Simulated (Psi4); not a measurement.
## Single-point calculation, with input and output: SrF

The run: single-point calculation of SrF, multiplicity 2. Method and program: M06-2X/def2-TZVP, UKS, core potentials def2 (Psi4 1.11).

The geometry comes from this level: GFN2-xTB.

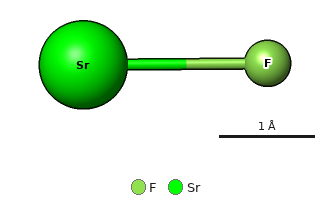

*The structure (ball-and-stick view, seen on its broad side). Sticks mark near contacts.*

Bond lengths as drawn: F–Sr 1.94 Å.

Input (job.inp):
```
memory 1600 mb

molecule system {
  0 2
  F      0.000000     0.000000     0.000000
  Sr     0.000000     0.000000     1.943020
  symmetry c1
}

set {
  reference uks
  puream true
  scf_type pk
  dft_radial_points 99
  dft_spherical_points 590
  maxiter 150
}

e_tot, wfn = energy('m06-2x/def2-TZVP', return_wfn=True)
print_variables()
```

Command:
```bash
psi4 -i job.inp -o job.out -n 1
```

The program's output:
```
Psi4 1.11 release

   => Loading Basis Set <=

    Name: DEF2-TZVP
    Role: ORBITAL
    Keyword: BASIS

    !!!  WARNING: ECP capability is in beta. Please check occupations closely.  !!!

         ---------------------------------------------------------
                                   SCF
                              UKS Reference
                        1 Threads,   1525 MiB Core
         ---------------------------------------------------------

  ==> Geometry <==

    Molecular point group: c1
    Full point group: C_inf_v

    Geometry (in Angstrom), charge = 0, multiplicity = 2:

       Center              X                  Y                   Z               Mass
    ------------   -----------------  -----------------  -----------------  -----------------
         F            0.000000000000     0.000000000000    -1.597717000067    18.998403162730
         SR           0.000000000000     0.000000000000     0.345302999933    87.905612500000

  Running in c1 symmetry.

  Rotational constants: A = ************  B =      0.28583  C =      0.28583 [cm^-1]
  Rotational constants: A = ************  B =   8568.85853  C =   8568.85853 [MHz]
  Nuclear repulsion =   24.511301458708616

  Charge       = 0
  Multiplicity = 2
  Electrons    = 19
  Nalpha       = 10
  Nbeta        = 9

  ==> Algorithm <==

  SCF Algorithm Type is PK.
  DIIS enabled.
  MOM disabled.
  Fractional occupation disabled.
  Guess Type is SAD.
  Energy threshold   = 1.00e-06
  Density threshold  = 1.00e-06
  Integral threshold = 1.00e-12

  ==> Primary Basis <==

  Basis Set: DEF2-TZVP
    Blend: DEF2-TZVP
    Number of shells: 24
    Number of basis functions: 64
    Number of Cartesian functions: 72
    Spherical Harmonics?: true
    Max angular momentum: 3

  Core potential: DEF2-TZVP
    Number of shells: 4
    Number of ECP primitives: 10
    Number of ECP core electrons: 28
    Max angular momentum: 3

  ==> DFT Potential <==

   => LibXC <=

    Version 7.1.2

   => Composite Functional: M06-2X <=

    Deriv               =              1
    GGA                 =           TRUE
    Meta                =           TRUE

    Exchange Hybrid     =           TRUE
    MP2 Hybrid          =          FALSE

   => Exchange Functionals <=

    1.0000   XC_HYB_MGGA_X_M06_2X

   => Exact (HF) Exchange <=

    0.5400               HF

   => Correlation Functionals <=

    1.0000   XC_MGGA_C_M06_2X

   => LibXC Density Thresholds  <==

    XC_MGGA_C_M06_2X:  1.00E-12
    XC_HYB_MGGA_X_M06_2X:  1.00E-15

   => Molecular Quadrature <=

    Radial Scheme          =       TREUTLER
    Pruning Scheme         =           NONE
    Nuclear Scheme         =       TREUTLER

    Blocking Scheme        =         OCTREE
    BS radius alpha        =              1
    Pruning alpha          =              1
    Radial Points          =             99
    Spherical Points       =            590
    Total Points           =         110679
    Total Blocks           =            927
    Max Points             =            256
    Max Functions          =             63
    Weights Tolerance      =       1.00E-15

  ==> Integral Setup <==

  Using in-core PK algorithm.
   Calculation information:
      Number of atoms:                   2
      Number of AO shells:              24
      Number of primitives:             39
      Number of atomic orbitals:        72
      Number of basis functions:        64

      Integral cutoff                 1.00e-12
      Number of threads:                 1

  Performing in-core PK
  Using 4328480 doubles for integral storage.
  We computed 43691 shell quartets total.
  Whereas there are 45150 unique shell quartets.

  ==> DiskJK: Disk-Based J/K Matrices <==

    J tasked:                  Yes
    K tasked:                  Yes
    wK tasked:                  No
    Memory [MiB]:              704
    Schwarz Cutoff:          1E-12

  Cached 100.0% of DFT collocation blocks in 0.430 [GiB].

  Minimum eigenvalue in the overlap matrix is 1.0636987217E-02.
  Reciprocal condition number of the overlap matrix is 2.6586368775E-03.
    Using symmetric orthogonalization.

  ==> Pre-Iterations <==

  SCF Guess: Superposition of Atomic Densities via on-the-fly atomic UHF (no occupation information).

   -------------------------
    Irrep   Nso     Nmo
   -------------------------
     A         64      64
   -------------------------
    Total      64      64
   -------------------------

  ==> Iterations <==

                        Total Energy        Delta E     RMS |[F,P]|

   @UKS iter SAD:  -130.21465823601821   -1.30215e+02   0.00000e+00
   @UKS iter   1:  -130.41170126294639   -1.97043e-01   9.04531e-03 DIIS/ADIIS
   @UKS iter   2:  -130.17306684596281    2.38634e-01   1.66387e-02 DIIS/ADIIS
   @UKS iter   3:  -130.53962639662706   -3.66560e-01   5.42452e-04 DIIS/ADIIS
   @UKS iter   4:  -130.54018083686375   -5.54440e-04   1.48297e-04 DIIS/ADIIS
   @UKS iter   5:  -130.54024865873228   -6.78219e-05   3.40818e-05 DIIS
   @UKS iter   6:  -130.54025769665972   -9.03793e-06   1.05732e-05 DIIS
   @UKS iter   7:  -130.54025891897589   -1.22232e-06   3.96915e-06 DIIS
   @UKS iter   8:  -130.54025904684300   -1.27867e-07   4.97586e-07 DIIS
  Energy and wave function converged.

  ==> Post-Iterations <==

   Electrons on quadrature grid:
      Nalpha   =   10.0000010935 ; deviation = 1.094e-06
      Nbeta    =    9.0000010900 ; deviation = 1.090e-06
      Ntotal   =   19.0000021835 ; deviation = 2.184e-06

   @Spin Contamination Metric:   3.050748772E-04
   @S^2 Expected:                7.500000000E-01
   @S^2 Observed:                7.503050749E-01
   @S   Expected:                5.000000000E-01
   @S   Observed:                5.000000000E-01

    Orbital Energies [Eh]
    ---------------------

    Alpha Occupied:

       1A    -25.137356     2A     -1.675155     3A     -1.229001
       4A     -0.938728     5A     -0.938728     6A     -0.914673
       7A     -0.435163     8A     -0.435163     9A     -0.426893
      10A     -0.163678

    Alpha Virtual:

      11A     -0.013056    12A     -0.013056    13A      0.003583
      14A      0.024377    15A      0.024377    16A      0.065259
      17A      0.065259    18A      0.069168    19A      0.090285
      20A      0.136743    21A      0.136743    22A      0.144895
      23A      0.144895    24A      0.147437    25A      0.147437
      26A      0.149865    27A      0.231056    28A      0.570648
      29A      0.587218    30A      0.587218    31A      0.592691
      32A      0.592691    33A      0.727716    34A      0.735112
      35A      0.735112    36A      0.878430    37A      0.885086
      38A      0.885086    39A      0.982109    40A      1.169108
      41A      2.080485    42A      2.080502    43A      2.116494
      44A      2.116494    45A      2.418894    46A      3.370899
      47A      3.370899    48A      3.393013    49A      3.965237
      50A      6.981387    51A      6.981387    52A      6.984391
      53A      6.984502    54A      6.991970    55A      6.997324
      56A      6.997324    57A      8.352271    58A      8.352563
      59A      8.382984    60A      8.382984    61A      8.563383
      62A     17.344117    63A     56.977160    64A     69.741973

    Beta Occupied:

       1A    -25.136899     2A     -1.671686     3A     -1.227734
       4A     -0.938619     5A     -0.938619     6A     -0.913533
       7A     -0.434523     8A     -0.434523     9A     -0.425573

    Beta Virtual:

      10A     -0.076784    11A      0.006771    12A      0.011090
      13A      0.011090    14A      0.012905    15A      0.012918
      16A      0.056479    17A      0.056479    18A      0.073946
      19A      0.158585    20A      0.158585    21A      0.183179
      22A      0.209432    23A      0.212702    24A      0.212702
      25A      0.213435    26A      0.213793    27A      0.232754
      28A      0.547998    29A      0.557593    30A      0.557685
      31A      0.570595    32A      0.570595    33A      0.728132
      34A      0.728132    35A      0.730498    36A      0.863535
      37A      0.882424    38A      0.882424    39A      0.965990
      40A      1.161537    41A      2.080470    42A      2.080478
      43A      2.116524    44A      2.116524    45A      2.419231
      46A      3.370806    47A      3.370806    48A      3.394611
      49A      3.960192    50A      6.981396    51A      6.981396
      52A      6.984368    53A      6.984498    54A      6.991987
      55A      6.997283    56A      6.997283    57A      8.352542
      58A      8.352838    59A      8.383363    60A      8.383363
      61A      8.564035    62A     17.345461    63A     56.976848
      64A     69.745458

    Final Occupation by Irrep:
              A
    DOCC [     9 ]
    SOCC [     1 ]
    NA   [    10 ]
    NB   [     9 ]

  @UKS Final Energy:  -130.54025904684300

   => Energetics <=

    Nuclear Repulsion Energy =             24.5113014587086155
    One-Electron Energy =                -239.7895189504236555
    Two-Electron Energy =                  91.8832686893393458
    DFT Exchange-Correlation Energy =      -7.1453102444673098
    Empirical Dispersion Energy =           0.0000000000000000
    VV10 Nonlocal Energy =                  0.0000000000000000
    Total Energy =                       -130.5402590468430049

  UHF NO Occupations:
  HONO-2 :    8  A 1.9999703
  HONO-1 :    9  A 1.9999347
  HONO-0 :   10  A 1.0000000
  LUNO+0 :   11  A 0.0000653
  LUNO+1 :   12  A 0.0000297
  LUNO+2 :   13  A 0.0000297
  LUNO+3 :   14  A 0.0000088

Computation Completed

Properties will be evaluated at   0.000000,   0.000000,   0.000000 [a0]

Properties computed using the SCF density matrix

 Multipole Moments:

 ------------------------------------------------------------------------------------
     Multipole            Electronic (a.u.)      Nuclear  (a.u.)        Total (a.u.)
 ------------------------------------------------------------------------------------

 L = 1.  Multiply by 2.5417464519 to convert [e a0] to [Debye]
 Dipole X            :          0.0000000            0.0000000            0.0000000
 Dipole Y            :          0.0000000            0.0000000            0.0000000
 Dipole Z            :         21.8717029          -20.6479470            1.2237559
 Magnitude           :                                                    1.2237559

 ------------------------------------------------------------------------------------

	total time  =          5 seconds =       0.08 minutes

  Variable Map:
  ----------------------------------------------------------------------------
  "CURRENT ENERGY"              =>    -130.540259046843
  "CURRENT REFERENCE ENERGY"    =>    -130.540259046843
  "DD SOLVATION ENERGY"         =>       0.000000000000
  "DFT FUNCTIONAL TOTAL ENERGY" =>    -130.540259046843
  "DFT TOTAL ENERGY"            =>    -130.540259046843
  "DFT VV10 ENERGY"             =>       0.000000000000
  "DFT XC ENERGY"               =>      -7.145310244467
  "GRID ELECTRONS ALPHA"        =>      10.000001093511
  "GRID ELECTRONS BETA"         =>       9.000001090009
  "GRID ELECTRONS TOTAL"        =>      19.000002183519
  "NUCLEAR REPULSION ENERGY"    =>      24.511301458709
  "ONE-ELECTRON ENERGY"         =>    -239.789518950424
  "PCM POLARIZATION ENERGY"     =>       0.000000000000
  "PE ENERGY"                   =>       0.000000000000
  "SCF ITERATION ENERGY"        =>    -130.540259046843
  "SCF ITERATIONS"              =>       8.000000000000
  "SCF TOTAL ENERGY"            =>    -130.540259046843
  "TWO-ELECTRON ENERGY"         =>      91.883268689339
  "XC GRID RADIAL POINTS"       =>      99.000000000000
  "XC GRID SPHERICAL POINTS"    =>     590.000000000000
  "XC GRID TOTAL POINTS"        =>  110679.000000000000

  Array Variable Map:
  ----------------------------------------------------------------------------
  "CURRENT DIPOLE"              =>       0.000000004659 ... 1.223755852575 1 by 3
  "SCF DIPOLE"                  =>       0.000000004659 ... 1.223755852575 1 by 3
  "SCF TOTAL ENERGIES"          =>    -130.214658236018 ... -130.540259046843 1 by 9

    Psi4 run time: 0:00:05.36
```

Results in brief:

```tsv
quantity	value
outcome	converged
total energy	−130.540259 hartree
basis functions	64
⟨S²⟩	0.750
dipole moment	3.11 D
hardware	1 thread of Intel Xeon (Sapphire Rapids), 16 GiB of memory available, shared host
wall time	6.6 s
peak memory	0.68 GiB
```
